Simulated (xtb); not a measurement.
Frequency calculation, with input and output: CH₇B₆ (charge −1) (part 1 of 2)

CH₇B₆, charge −1, computed with GFN2-xTB (xtb 6.7.1).

The geometry was optimised with GFN2-xTB.

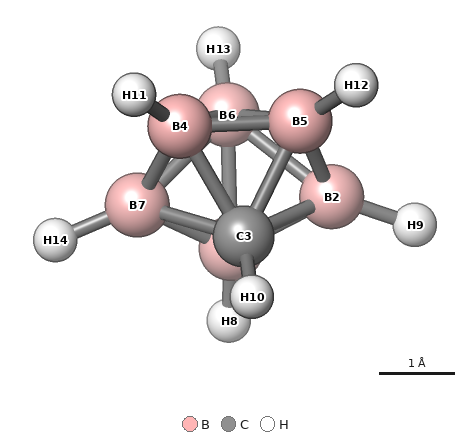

**Figure 1.** The structure (ball-and-stick view, seen at a tilt; atoms are numbered from 1 in the order of the input). Bond lengths as drawn: B–B 1.63 to 1.82 Å, B–C 1.73 Å, B–H 1.20 Å and C–H 1.10 Å.

## Input (mol.xyz)
```
14

B     -0.709847    -1.170533     0.207279
B     -0.873429     0.208106     1.053922
C     -0.643688     0.324204    -0.652397
B      1.066560     0.550447    -0.690162
B      0.224428     1.271749     0.499286
B      0.817738    -0.411880     0.828737
B      0.489165    -0.958967    -0.870651
H     -1.507897    -2.065150     0.184746
H     -1.810312     0.483359     1.749801
H     -1.369356     0.689738    -1.387808
H      1.775821     1.116106    -1.474195
H      0.219123     2.449438     0.724495
H      1.613141    -0.812628     1.634779
H      0.708554    -1.673999    -1.807824
```

## File xtb.inp
```
$symmetry
   desy=0.3
$end
```

Run on 1 thread of Intel Xeon (Granite Rapids), 64 GiB of memory available, shared host.

Command:
```bash
xtb mol.xyz --chrg -1 --hess -I xtb.inp | tee out.txt
```

## What the program printed
```
* xtb version 6.7.1
   ID    Z sym.   atoms
    1    5 B      1, 2, 4-7
    2    6 C      3
    3    1 H      8-14

           -------------------------------------------------
          |                Calculation Setup                |
           -------------------------------------------------

          program call               : xtb mol.xyz --chrg -1 --hess -I xtb.inp
          coordinate file            : mol.xyz
          omp threads                :                     1

           -------------------------------------------------
          |                 G F N 2 - x T B                 |
           -------------------------------------------------

      * Hamiltonian:
        H0-scaling (s, p, d)           1.850000    2.230000    2.230000
        zeta-weighting                 0.500000
      * Dispersion:
        s8                             2.700000
        a1                             0.520000
        a2                             5.000000
        s9                             5.000000
      * Repulsion:
        kExp                           1.500000    1.000000
        rExp                           1.000000
      * Coulomb:
        alpha                          2.000000
        third order                    shell-resolved
        anisotropic                    true
        a3                             3.000000
        a5                             4.000000
        cn-shift                       1.200000
        cn-exp                         4.000000
        max-rad                        5.000000

          ...................................................
          :                      SETUP                      :
          :.................................................:
          :  # basis functions                  35          :
          :  # atomic orbitals                  35          :
          :  # shells                           21          :
          :  # electrons                        30          :
          :  max. iterations                   250          :
          :  Hamiltonian                  GFN2-xTB          :
          :  restarted?                      false          :
          :  GBSA solvation                  false          :
          :  PC potential                    false          :
          :  electronic temp.          300.0000000     K    :
          :  accuracy                    1.0000000          :
          :  -> integral cutoff          0.2500000E+02      :
          :  -> integral neglect         0.1000000E-07      :
          :  -> SCF convergence          0.1000000E-05 Eh   :
          :  -> wf. convergence          0.1000000E-03 e    :
          :  Broyden damping             0.4000000          :
          :  net charge                         -1          :
          :  unpaired electrons                  0          :
          ...................................................

 iter      E             dE          RMSdq      gap      omega  full diag
   1    -12.7299389 -0.127299E+02  0.139E+01    6.34       0.0  T
   2    -13.1833346 -0.453396E+00  0.868E+00    6.32       1.0  T
   3    -13.1621964  0.211381E-01  0.550E+00    6.30       1.0  T
   4    -13.3043528 -0.142156E+00  0.229E+00    6.30       1.0  T
   5    -13.3571621 -0.528093E-01  0.106E+00    6.32       1.0  T
   6    -13.3773782 -0.202161E-01  0.243E-01    6.33       1.0  T
   7    -13.3774075 -0.292397E-04  0.156E-01    6.32       1.0  T
   8    -13.3775645 -0.157078E-03  0.350E-02    6.33       1.0  T
   9    -13.3775640  0.578884E-06  0.330E-02    6.33       1.0  T
  10    -13.3775764 -0.124441E-04  0.141E-03    6.33      19.0  T
  11    -13.3775764  0.676748E-08  0.125E-03    6.33      21.4  T
  12    -13.3775764 -0.124277E-07  0.699E-04    6.33      38.2  T
  13    -13.3775764 -0.585361E-08  0.221E-04    6.33     120.9  T

   *** convergence criteria satisfied after 13 iterations ***

         #    Occupation            Energy/Eh            Energy/eV
      -------------------------------------------------------------
         1        2.0000           -0.3489897              -9.4965
       ...           ...                  ...                  ...
         9        2.0000           -0.1947011              -5.2981
        10        2.0000           -0.1946992              -5.2980
        11        2.0000           -0.1616764              -4.3994
        12        2.0000           -0.1489506              -4.0532
        13        2.0000           -0.1489497              -4.0531
        14        2.0000           -0.1140599              -3.1037
        15        2.0000           -0.1140552              -3.1036 (HOMO)
        16                          0.1184548               3.2233 (LUMO)
        17                          0.1184585               3.2234
        18                          0.1300341               3.5384
        19                          0.1300373               3.5385
        20                          0.2249364               6.1208
       ...                                ...                  ...
        35                          0.9510193              25.8786
      -------------------------------------------------------------
                  HL-Gap            0.2325100 Eh            6.3269 eV
             Fermi-level            0.0021998 Eh            0.0599 eV

 SCC (total)                   0 d,  0 h,  0 min,  0.006 sec
 SCC setup                      ...        0 min,  0.000 sec (  1.050%)
 Dispersion                     ...        0 min,  0.000 sec (  0.875%)
 classical contributions        ...        0 min,  0.000 sec (  0.241%)
 integral evaluation            ...        0 min,  0.001 sec ( 15.066%)
 iterations                     ...        0 min,  0.003 sec ( 47.712%)
 molecular gradient             ...        0 min,  0.002 sec ( 34.181%)
 printout                       ...        0 min,  0.000 sec (  0.749%)

         :::::::::::::::::::::::::::::::::::::::::::::::::::::
         ::                     SUMMARY                     ::
         :::::::::::::::::::::::::::::::::::::::::::::::::::::
         :: total energy             -13.222145381416 Eh    ::
         :: gradient norm              0.000042798745 Eh/a0 ::
         :: HOMO-LUMO gap              6.326919415649 eV    ::
         ::.................................................::
         :: SCC energy               -13.377565728726 Eh    ::
         :: -> isotropic ES            0.226178921211 Eh    ::
         :: -> anisotropic ES          0.009272711219 Eh    ::
         :: -> anisotropic XC          0.006650520642 Eh    ::
         :: -> dispersion             -0.013503283658 Eh    ::
         :: repulsion energy           0.155420347310 Eh    ::
         :: add. restraining           0.000000000000 Eh    ::
         :: total charge              -1.000000000000 e     ::
         :::::::::::::::::::::::::::::::::::::::::::::::::::::

           -------------------------------------------------
          |                Numerical Hessian                |
           -------------------------------------------------
step length          :   0.00500
SCC accuracy         :   0.30000
Hessian scale factor :   1.00000
frozen atoms in %    :   0.00000    0
RMS gradient         :   0.00004
estimated CPU  time      0.01 min

writing file <hessian>.

 projected vibrational frequencies (cm⁻¹)
eigval :       -0.00    -0.00    -0.00     0.00     0.00     0.00
eigval :      327.19   327.22   364.24   364.48   401.97   402.11
eigval :      579.55   579.61   649.26   746.26   770.51   770.97
eigval :      797.09   797.13   822.42   822.52   831.77   831.89
eigval :      849.59   849.67   905.37   982.11   989.58  1018.70
eigval :     1018.74  1023.08  1023.13  1110.34  1110.43  2282.61
eigval :     2293.03  2293.17  2313.60  2313.66  2374.09  2835.06
           -------------------------------------------------
          |                Property Printout                |
           -------------------------------------------------

    * Orbital Energies and Occupations

         #    Occupation            Energy/Eh            Energy/eV
      -------------------------------------------------------------
         1        2.0000           -0.3489903              -9.4965
       ...           ...                  ...                  ...
         3        2.0000           -0.2754309              -7.4949
         4        2.0000           -0.2754305              -7.4948
         5        2.0000           -0.2592866              -7.0555
         6        2.0000           -0.2498181              -6.7979
         7        2.0000           -0.2404904              -6.5441
         8        2.0000           -0.2404893              -6.5440
         9        2.0000           -0.1947024              -5.2981
        10        2.0000           -0.1947004              -5.2981
        11        2.0000           -0.1616783              -4.3995
        12        2.0000           -0.1489528              -4.0532
        13        2.0000           -0.1489520              -4.0532
        14        2.0000           -0.1140626              -3.1038
        15        2.0000           -0.1140581              -3.1037 (HOMO)
        16                          0.1184518               3.2232 (LUMO)
        17                          0.1184557               3.2233
        18                          0.1300321               3.5384
        19                          0.1300353               3.5384
        20                          0.2249348               6.1208
        21                          0.2694027               7.3308
        22                          0.2694134               7.3311
        23                          0.3174110               8.6372
        24                          0.4143843              11.2760
        25                          0.5277610              14.3611
        26                          0.5291557              14.3991
       ...                                ...                  ...
        35                          0.9510161              25.8785
      -------------------------------------------------------------
                  HL-Gap            0.2325099 Eh            6.3269 eV
             Fermi-level            0.0021969 Eh            0.0598 eV

     #   Z          covCN         q      C6AA      α(0)
     1   5 B        4.594     0.079    21.328     7.441
     2   5 B        4.594     0.079    21.328     7.441
     3   6 C        5.358    -0.126    22.814     6.783
     4   5 B        4.594     0.079    21.328     7.441
     5   5 B        4.594     0.079    21.328     7.441
     6   5 B        5.450     0.103    20.925     7.370
     7   5 B        4.594     0.079    21.328     7.441
     8   1 H        0.927    -0.213    11.863     5.386
     9   1 H        0.927    -0.213    11.863     5.386
    10   1 H        0.924    -0.092     5.293     3.598
    11   1 H        0.927    -0.213    11.863     5.386
    12   1 H        0.927    -0.213    11.862     5.386
    13   1 H        0.926    -0.213    11.887     5.391
    14   1 H        0.927    -0.213    11.862     5.386

 Mol. C6AA /au·bohr⁶  :       3066.508931
 Mol. C8AA /au·bohr⁸  :      78395.664701
 Mol. α(0) /au        :         87.278695

Wiberg/Mayer (AO) data.
largest (>0.10) Wiberg bond orders for each atom

 ---------------------------------------------------------------------------
     #   Z sym  total        # sym  WBO       # sym  WBO       # sym  WBO
```
